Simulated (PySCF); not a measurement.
# Spin–spin coupling calculation of C3H8F3NSi

The run: spin–spin coupling calculation of C3H8F3NSi, SMILES CN([SiH3])CC(F)(F)F. Method and program: HF/3-21G indirect spin-spin coupling, non-relativistic, gas phase (PySCF 2.14.0).

The run did not end well. The geometry comes from this level: GFN2-xTB.

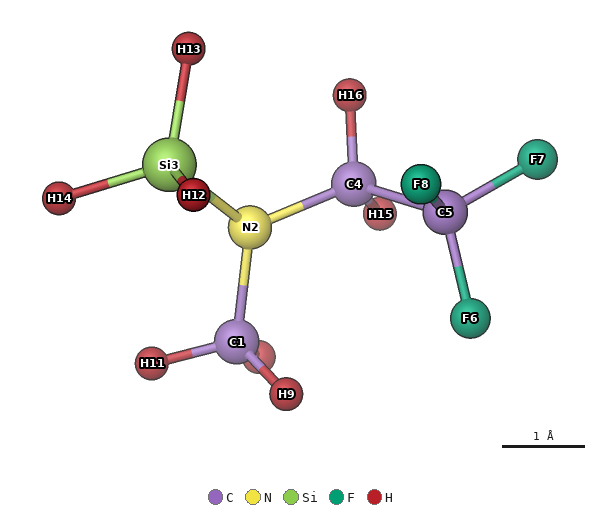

**Figure 1.** The structure as given in the input (ball-and-stick view, seen at a tilt; atoms are numbered from 1 in the order of the input). Bond lengths as drawn: C–C 1.53 Å, C–F 1.34 Å, C–H 1.09 to 1.10 Å, C–N 1.43 to 1.45 Å, H–Si 1.46 to 1.47 Å and N–Si 1.73 Å.

### The input
```
{"job": {"kind": "j", "xc": "HF", "basis": "3-21G", "scf": {"max_cycle": 8}}, "charge": 0, "multiplicity": 1}
C      0.579921     1.593006    -0.176798
N      0.611966     0.149573    -0.242168
Si     1.552761    -0.767553     0.886650
C     -0.503314    -0.435728    -0.912262
C     -1.786020    -0.497959    -0.077280
F     -2.306995     0.706981     0.198237
F     -2.747860    -1.183527    -0.719897
F     -1.601401    -1.110927     1.100040
H     -0.205490     1.970518     0.484335
H      0.417257     2.005258    -1.176045
H      1.537827     1.947304     0.194446
H      1.022092    -0.804957     2.253113
H      1.584737    -2.109933     0.309281
H      2.856861    -0.107830     0.869831
H     -0.749273     0.124445    -1.823269
H     -0.270667    -1.469727    -1.179626
```

The first line tells a small driver script what to run in PySCF; the rest is the geometry in Å.

Run as:
```bash
OMP_NUM_THREADS=1 python <driver script> task.json out
```

### What the program printed
```
final grid: 134336 points
cycle   1  E = -755.6958249967  dE =  1.137e+00  |g| = 8.710e-01  |ddm| = 3.652e+00
cycle   2  E = -755.8446802366  dE = -1.489e-01  |g| = 4.850e-01  |ddm| = 1.071e+00
cycle   3  E = -755.8831768949  dE = -3.850e-02  |g| = 6.160e-02  |ddm| = 3.692e-01
cycle   4  E = -755.8845644379  dE = -1.388e-03  |g| = 1.430e-02  |ddm| = 9.619e-02
cycle   5  E = -755.8846647745  dE = -1.003e-04  |g| = 3.584e-03  |ddm| = 2.984e-02
cycle   6  E = -755.8846723561  dE = -7.582e-06  |g| = 9.094e-04  |ddm| = 9.980e-03
cycle   7  E = -755.8846727585  dE = -4.024e-07  |g| = 3.024e-04  |ddm| = 2.092e-03
cycle   8  E = -755.8846728044  dE = -4.589e-08  |g| = 7.881e-05  |ddm| = 7.473e-04
SCF not converged, last energy = -755.8846728044
```

### What the run reported

- outcome: not converged
- total energy: −755.884673 hartree
- HOMO: −9.96 eV
- LUMO: 4.34 eV
- dipole moment: 2.11 D
- hardware: 1 CPU thread, shared host
- wall time: 3.1 s
- peak memory: 0.32 GiB

### What went wrong

Some settings of this run were drawn to be unusual or wrong. The run did not converge. At least one of its steps failed, so the values that rest on that step are not results.

Hardware used: one thread of AMD EPYC. The machine was shared with other jobs.
